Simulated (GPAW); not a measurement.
# ZnO: crystal density minus free atoms

ZnO, hexagonal, space group P6₃mc (No. 186), with a = 3.286 Å and c = 5.286 Å. The map shows the electron density less that of free, spherical, neutral atoms set at the same places, in a plane through a Zn atom and its nearest O neighbour. It comes from a density by PBE in GPAW (a 550 eV cutoff and 7 × 7 × 4 k-points). The cell and the atoms were relaxed with PBE first. Red marks more electrons than in the free atoms, blue fewer; grey discs hide the 0.65 Å about each nucleus in or near the plane.

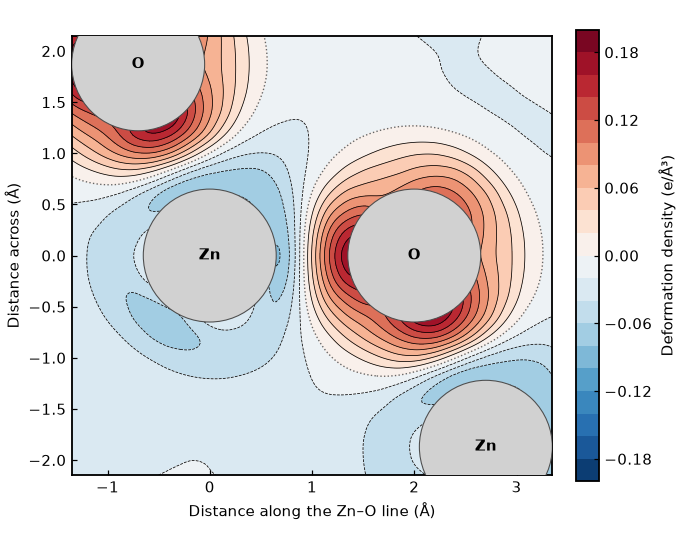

Zn and O are 2.00 Å apart. Halfway between them the deformation density is 0.046 e/Å³. A shell of extra density surrounds O, while Zn is ringed by a deficit. Counted over the region closer to an atom than to any other, the charges are O −0.40 e and Zn +0.40 e (positive where electrons were lost). Charges counted in this way are much smaller than oxidation numbers.

Unless a measurement is named, the values are calculated.

The run (GPAW, SCF and density, PBE, ZnO, 4 atoms, k-mesh 7×7×4, cutoff 550 eV) took 8.6 s on 4 MPI ranks of Arm Neoverse V2, shared host.
